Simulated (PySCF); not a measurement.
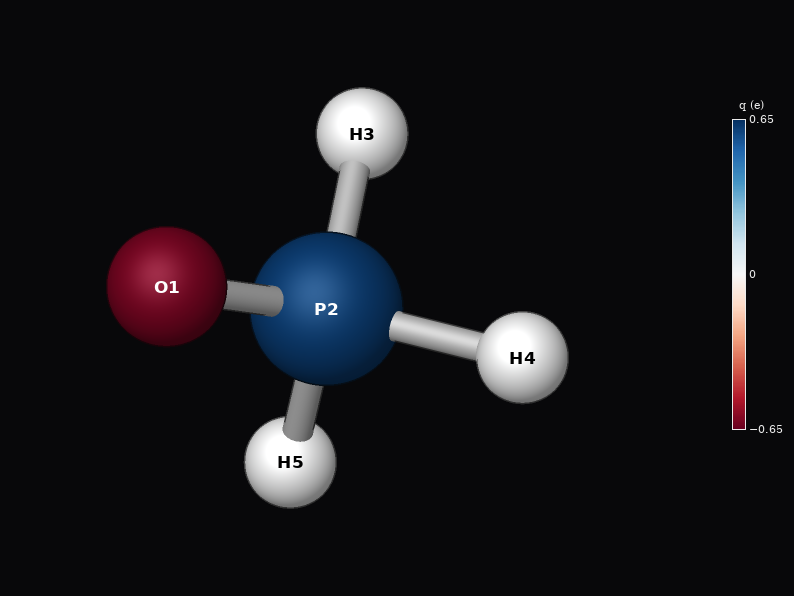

Atoms are coloured by their Mulliken charges. Computed geometry: GFN2-xTB optimisation. No frequency run is at hand to confirm it as a minimum. Level of theory: PBE0/pcSseg-1, gas phase (PySCF 2.14.0).

Give the Mulliken charges atom by atom.

| atom | value (e) |
| --- | --- |
| O1 | −0.62 |
| P2 | 0.62 |
| H3 | 0.00 |
| H4 | 0.00 |
| H5 | 0.00 |

Mulliken values depend strongly on the basis set and can even reverse the polarity of a bond. The geometry is semi-empirical. Around P such bond lengths and angles can be off by a tenth of an ångström or more and by several degrees, and values that hang on the shape move with them.

The PBE0/pcSseg-1 NMR shielding run behind this (5 atoms in its input) took 2.1 s on one thread of Arm Neoverse V1, with a peak memory of 0.33 GiB. The host was shared, so the time is rough.
